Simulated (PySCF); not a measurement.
**C2H9BrO2Si2 (SMILES CO[SiH](OC)[SiH2]Br): density, localisation and related maps**

```xyz
16

C    -1.8790   -0.8639    1.2962
O    -0.6374   -0.8328    0.6503
Si    0.2710    0.4241    0.1764
O     1.5518   -0.1655   -0.6093
C     2.5259   -1.0371   -0.1214
Si   -0.6395    1.5928   -1.5568
Br   -2.5824    2.4479   -0.8538
H    -1.7634   -0.6055    2.3503
H    -2.5826   -0.1641    0.8412
H    -2.2731   -1.8769    1.2131
H     0.6590    1.2001    1.3652
H     2.0719   -1.9670    0.2225
H     3.0640   -0.5779    0.7100
H     3.2246   -1.2492   -0.9309
H    -1.0785    0.8855   -2.7637
H     0.0599    2.7985   -2.0005
```

Geometry: GFN2-xTB.

Theory: wB97X-D/def2-SVPD, SCF density, gas phase (PySCF 2.14.0).

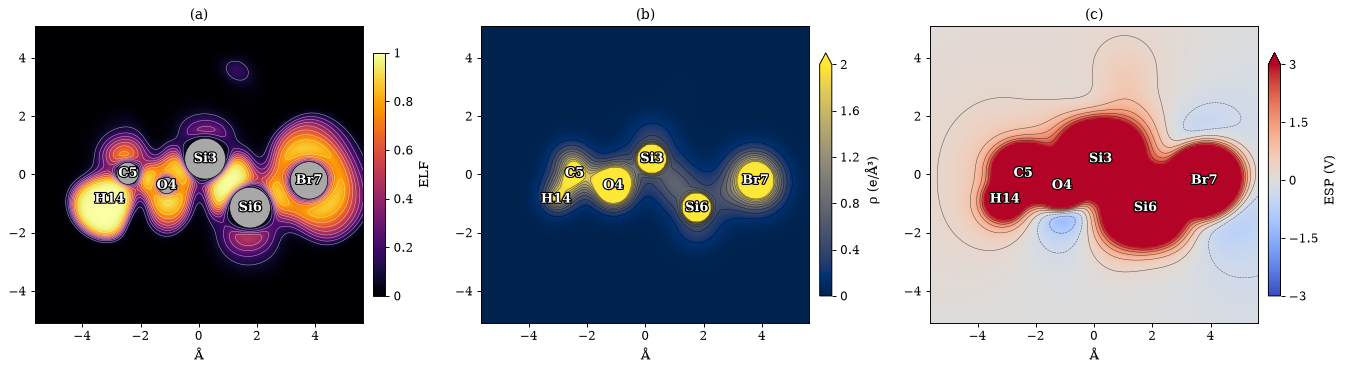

Figure 1. (a) ELF; (b) total electron density; (c) molecular electrostatic potential on the plane of atoms O4, Si3 and Si6. Grey discs cover the atomic cores in the ELF map.

### Describe what can be read from this map.

Atoms in the plane: Si, O, C, Br and H.
C–O (1.40 Å): ρ at the midpoint is about 2.1 e/Å³, with its minimum of 1.7 e/Å³ about 0.5 Å from C; the ELF peaks at about 0.90 between the atoms, as expected for a polar covalent bond.
Si–O (1.61 Å): ρ at the midpoint is about 1.2 e/Å³; the ELF peaks at about 0.85 between the atoms; a polar covalent bond.
Si–Br (2.24 Å): ρ at the midpoint is about 0.74 e/Å³; the ELF peaks at about 0.85 between the atoms: a polar covalent bond.
Si–Si (2.28 Å): the density is about 0.74 e/Å³ at the midpoint; the ELF peaks at about 1 between the atoms: localised, covalent bonding.
C–H (1.09 Å): ρ is about 2 e/Å³ halfway; the ELF climbs to about 1 towards the hydrogen, as it does in any bond to H (a covalent bond by its length).
The ELF also peaks beside Br7 and O4, away from the bonds: lone-pair regions.
In this plane, outside the dense part of the molecule, the potential is most negative (−1.2 V) near O4.

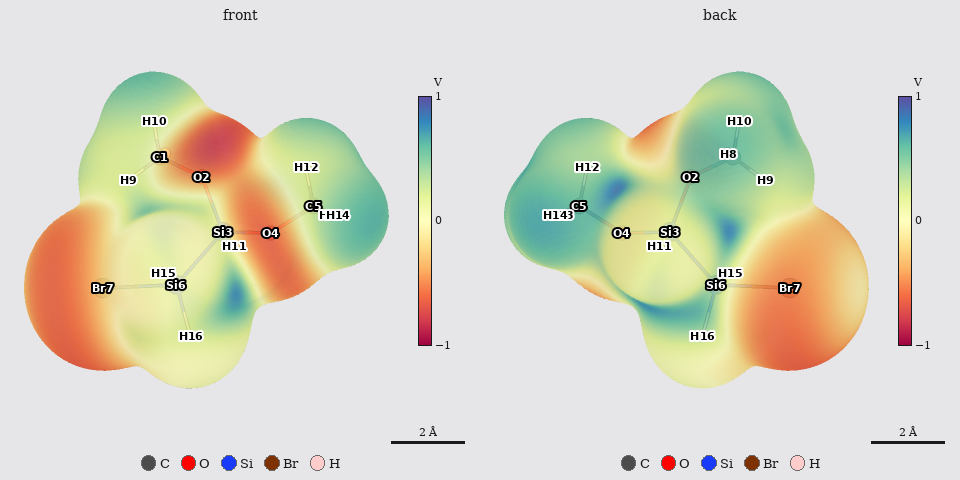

Figure 2. The molecular electrostatic potential painted on the density surface at 0.001 e/bohr³, seen from the front and from behind; the colour scale runs from red (negative) to blue (positive).

### Which sites attract a positive test charge, and which a negative one?

A positive charge is drawn to the negative regions and a negative charge to the positive ones. The most negative region (about −0.8 V) lies over O2, the most positive (about +0.7 V) over Si3 and Si6.

### What dipole moment does the calculation give?

Its dipole moment is 2.56 D.

Time and hardware: the TDDFT wB97X-D/def2-SVPD run behind this (16 atoms in its input) took 2.6 min of wall time on one thread of Arm Neoverse N1, with a peak memory of 1.1 GiB. The host was shared, so the time is rough.
